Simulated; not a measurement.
# STM images of three layers of Y₂CO₂ MXene

Constant-current images of three layers of Y₂CO₂ MXene, simulated with LDA, 18 × 18 k-points in the plane, at a sample bias of −2.5 V and +2.5 V. Heights count from the topmost atom.

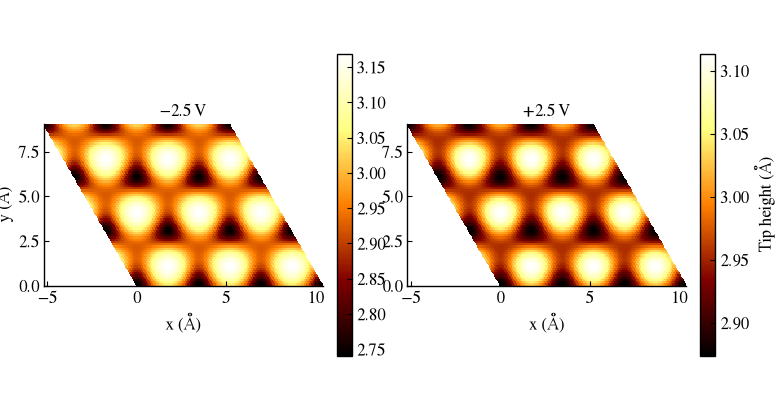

At −2.5 V, where electrons tunnel out of filled states of the sample, the tip stands highest over an O atom of the outermost layer, and its height varies by 0.43 Å. At +2.5 V, where electrons tunnel into empty states of the sample, the tip stands highest over an O atom of the outermost layer, and its height varies by 0.24 Å. Both polarities show the maximum at the same kind of site. The images rest on the density of states at the tip's centre (Tersoff–Hamann), without a real tip's shape or forces. The sheet is a model: the run doesn't tell whether it can be made.

Run time: 51 s on 4 threads of Arm Neoverse V2, shared host (SCF and DOS, LDA, Y2CO2, 15 atoms, k-mesh 18×18×1, cutoff 420 eV).
